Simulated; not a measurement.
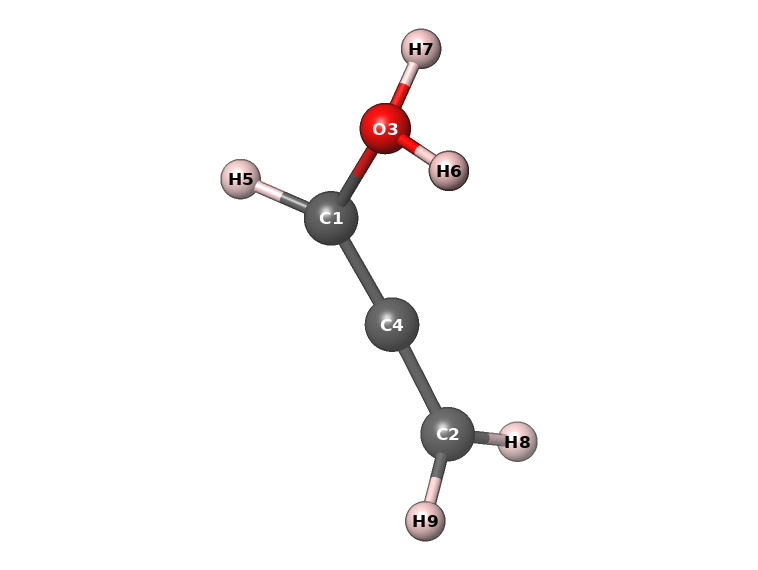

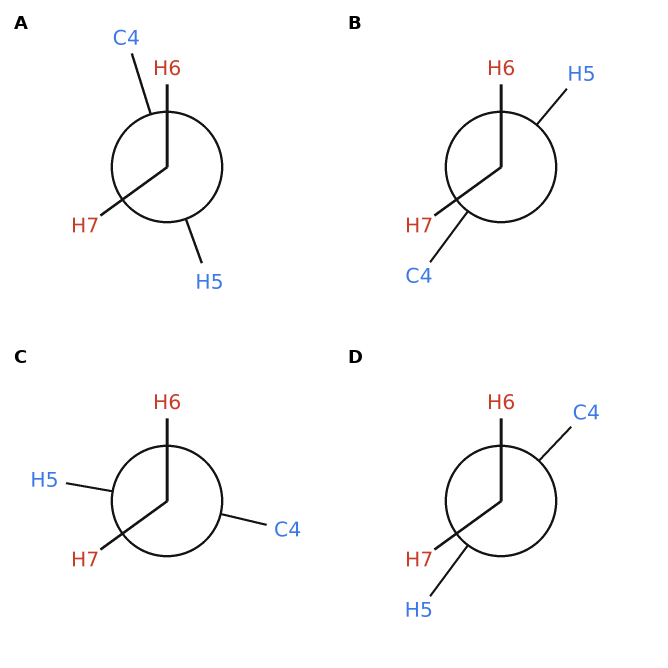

Depth is shown by fading: the farther an atom, the more it takes the colour of the background. Bonds that would overlap in a projection are set slightly apart. Charge +1, singlet. The computed structure is the end point of a PBE0-D4/def2-TZVP optimisation. No frequency run is at hand to confirm it as a minimum.

> Which Newman projection shows the view along O3–C1, with O3 in front?

A. The torsion angle H6–O3–C1–C4 is −17°, synperiplanar.

A run of the PBE0-D4/def2-TZVP calculation behind this (9 atoms in its input) took 68 s on 2 threads of Intel Xeon Platinum 8259CL. The host was shared with other jobs. The program was a development build.
